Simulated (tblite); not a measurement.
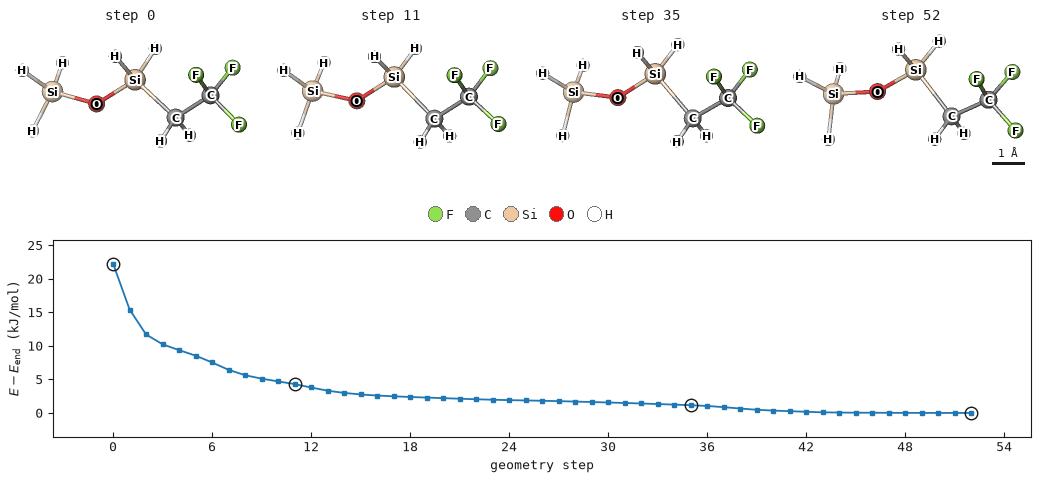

Frames of a relaxation of C$_{2}$H$_{7}$F$_{3}$OSi$_{2}$, marked on the history of the run. Style: ball-and-stick. Shown at a tilt.

All numbers below come from GFN2-xTB geometry optimisation, gas phase in tblite 0.8.0. 

**What happens along the run?**

The energy falls by 22.3 kJ/mol in 52 geometry steps. The atom that moves furthest after the best rigid fit is an H atom (0.63 Å). By element the largest moves are H 0.63 Å, O 0.39 Å, Si 0.32 Å, F 0.24 Å, C 0.16 Å. Among the contacts that change: C–Si 1.854 → 1.909 Å, O–Si 1.652 → 1.611 Å, H–Si 1.486 → 1.459 Å, O–Si 1.648 → 1.630 Å. Among the angles between lasting bonds that change: Si–O–Si 138.9° → 157.5°, C–Si–O 112.5° → 104.6°, O–Si–H 109.7° → 103.6°. Cost: 0.34 s on 1 thread of Arm Neoverse V2, with other jobs on the host. From step 0 to 11: an H atom moves most (0.21 Å), energy −18.0 kJ/mol. From step 11 to 35: an H atom moves most (0.20 Å), energy −3.14 kJ/mol. From step 35 to 52: an H atom moves most (0.23 Å), energy −1.16 kJ/mol.
